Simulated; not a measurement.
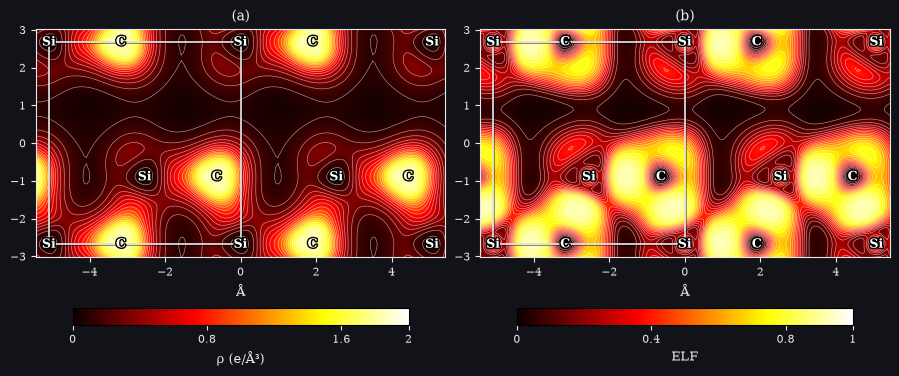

The picture shows: SiC. (a) valence electron density; (b) electron localisation function on the (110) plane of the conventional cell.

Space group P6₃mc; a generated structure, not necessarily the stable one.

All numbers below come from an electronic-structure code, DFT PBE, scalar-relativistic, plane waves, PAW.

The density is the valence pseudo-density of a PAW calculation; it isn't the true density close to the nuclei.

The calculation's input:

```
crystal:
  lattice:
    - [3.08, 0.0, 0.0]
    - [-1.54, 2.6673582437, 0.0]
    - [0.0, 0.0, 5.04]
  atoms:
    - { symbol: Si, position: [0.0, 0.0, 0.0] }
    - { symbol: C, position: [0.0, 0.0, 0.375] }
    - { symbol: Si, position: [0.3333333333, 0.6666666667, 0.5] }
    - { symbol: C, position: [0.3333333333, 0.6666666667, 0.875] }
scf:
  occupations: { method: fixed }
output:
  forces: true
  stress: true
  eigenvalues: true
  write_density: true
  write_potential: true
  elf: true
  volumetric_format: npy
hamiltonian:
  xc: pbe
kpoints:
  mp_grid: { grid: [12, 12, 6] }
basis:
  ecutwfc: 560
relax:
  f_tol: 0.002
  max_steps: 60
  cell: { stress_tol: 0.01 }
```

Launched as:

```sh
dft run input.yaml --threads 4 --pin off --max-ram 10240MiB --backend cpu --events-out ev --progress --plain --runs-dir out
```

Below, planes, directions and counts refer to the conventional cell (a = 3.09 Å, b = 3.09 Å, c = 5.07 Å, α = 90.00°, β = 90.00°, γ = 120.00°).

The fields are those of the relaxed geometry.

Question: What does the map show?

Answer:
- The plane passes through Si and C nuclei.
- Si–C (1.89 Å): ρ at the midpoint is about 0.88 e/Å³; the ELF peaks at about 0.95 between the atoms (a shared electron pair).
- Between the atoms the lowest density in this plane is 0.04 e/Å³.

Question: Metal or insulator at this level of theory?

Answer: It is gapped, with a Kohn–Sham gap of 2.3 eV on the k-point mesh (the band edges may lie off the mesh, which would make the gap smaller).

Time and hardware: the PBE cell relaxation behind this (4 atoms in its input) took 7.6 s on 4 threads of Intel Xeon 6975P-C (Granite Rapids), with a peak memory of 0.45 GiB. The host was shared, so the time is rough. The program was a development build.
